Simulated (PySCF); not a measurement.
## Electronic structure of C$_{4}$H$_{14}$GaN (Ga(NH2Me)Me3) in real space

Input file:

```
{"job": {"kind": "uv", "xc": "wB97X-D", "basis": "def2-SVPD", "ip": false, "nstates": 15}, "charge": 0, "multiplicity": 1}
Ga    -0.122642    -0.203258    -0.718036
N     -0.133889    -0.258252     1.450238
C      0.510570     0.872384     2.112735
H      0.305398    -1.138451     1.720440
H     -1.112960    -0.334132     1.726675
H      0.470806     0.811105     3.212622
H      1.562161     0.921818     1.799002
H      0.025095     1.803245     1.790154
C      1.848155    -0.218425    -1.029312
H      2.065830    -0.349817    -2.102237
H      2.350291    -1.047468    -0.502293
H      2.332440     0.723232    -0.721817
C     -1.112884     1.503636    -1.010080
H     -1.353995     1.619480    -2.079733
H     -0.536882     2.396358    -0.715768
H     -2.074730     1.526866    -0.469806
C     -1.132598    -1.896404    -1.030471
H     -2.112268    -1.901994    -0.522507
H     -0.576296    -2.791140    -0.704445
H     -1.339171    -2.024623    -2.106041
```

Run with:

```sh
OMP_NUM_THREADS=1 python probes_run.py task.json out
```

Geometry: PBE0-D3(BJ)/def2-SVP.

These are results of wB97X-D/def2-SVPD, SCF density, gas phase in PySCF 2.14.0, not measurements.

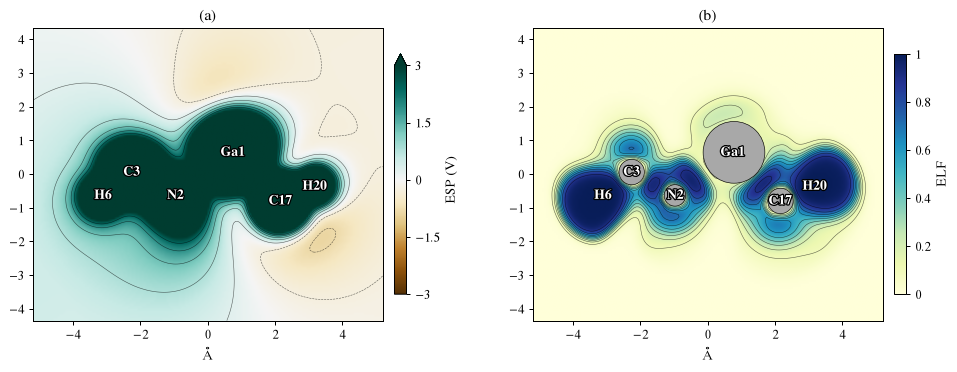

Figure 1. (a) electrostatic potential; (b) ELF on the plane of atoms N2, Ga1 and C17. Grey discs cover the atomic cores in the ELF map.

### What does the map show?

The section cuts through Ga, N, C and H sites.
C–N (1.46 Å): the ELF peaks at about 0.95 between the atoms: localised, covalent bonding.
C–Ga (2.00 Å): the ELF peaks at about 0.95 in the valence shell of C, 0.7 Å from its nucleus, and is about 0.60 at the midpoint.
Ga–N (2.17 Å): the ELF peaks at about 0.95 in the valence shell of N, 0.7 Å from its nucleus, and is about 0.30 at the midpoint.
C–H (1.10 Å): the ELF climbs to about 1 towards the hydrogen, as it does in any bond to H; an ordinary covalent bond to hydrogen.
In this plane, outside the dense part of the molecule, the potential is most negative (−0.9 V) near C17.

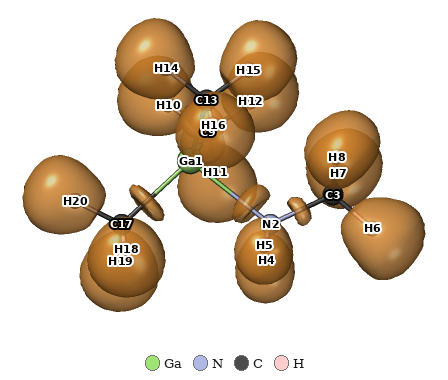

Figure 2. Isosurface of the ELF at 0.85 (orange), seen from one side. Core shells and regions of very low density are left out.

### Where are the electrons localised?

The surface consists of one region between bonded C–N atoms (shared pairs), 14 regions around hydrogen nuclei, three lobes of the valence shell of C pointing towards Ga (polar bonds) and one lobe of the valence shell of N pointing towards Ga.


 C–Ga (1.99 Å): the ELF peaks at about 0.95 in the valence shell of C, 0.7 Å from its nucleus, and is about 0.60 at the midpoint.

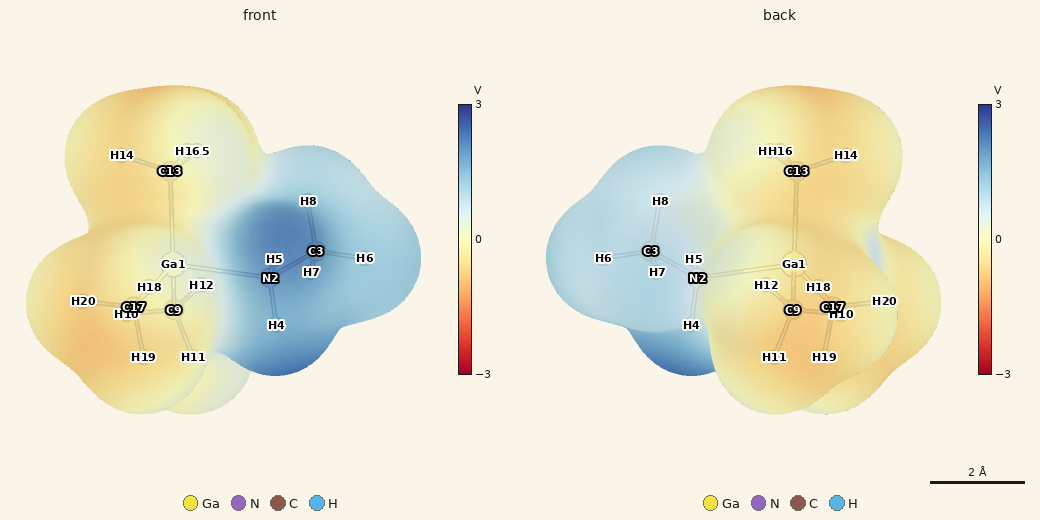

Figure 3. The electrostatic potential painted on the density surface at 0.002 e/bohr³, seen from the front and from behind; the colour scale runs from red (negative) to blue (positive).

### Where is the surface potential most negative and most positive?

The most negative region (about −0.8 V) lies over C9, C13 and C17, the most positive (about +2.3 V) over H4 and H5.

Time and hardware: the TDDFT wB97X-D/def2-SVPD run behind this (20 atoms in its input) took 87 s of wall time on one thread of Arm Neoverse V1, with a peak memory of 1.3 GiB. The host was shared with other jobs, which can slow a run.
